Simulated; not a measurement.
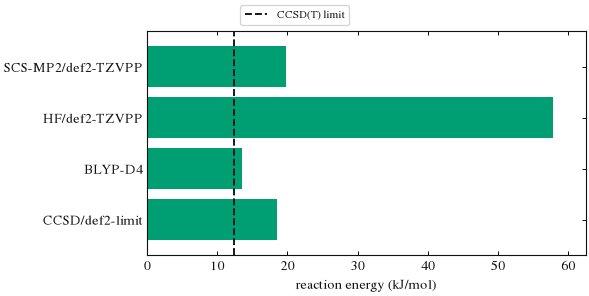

Electronic reaction energy of CH₃FO₂ (OC(O)F) + HI (I) → CH₃IO₂ (OC(O)I) + HF (F) (SMILES in brackets) at several levels (functionals in def2-TZVPP unless a basis is named), isolated molecules at PBE0-D4 triple-zeta geometries, minima by their frequencies, no zero-point or thermal terms. The line is frozen-core CCSD(T) at the basis limit (MP2 extrapolated from triple and quadruple zeta, plus CCSD(T) less MP2 in a smaller set). The distance of SCS-MP2/def2-TZVPP to the limit includes basis error. Core potentials past Kr. The limit lies 12.2 kJ/mol from CCSD(T)/def2-TZVPP, so the line itself is uncertain by a part of that.

### What range do the values span, the line included?

From 12.3 kJ/mol (CCSD(T) limit) to 57.9 kJ/mol (HF/def2-TZVPP).

### Give the values.

```tsv
level	kJ/mol	less CCSD(T) limit
SCS-MP2/def2-TZVPP	19.8	7.5
HF/def2-TZVPP	57.9	45.6
BLYP-D4	13.6	1.3
CCSD/def2-limit	18.5	6.2
CCSD(T) limit	12.3	0.0
```

Known limits of this run: outer-core shells are correlated without core-valence functions, which makes the correlated values less sure; spin-orbit coupling is left out, and with I it can shift these values.
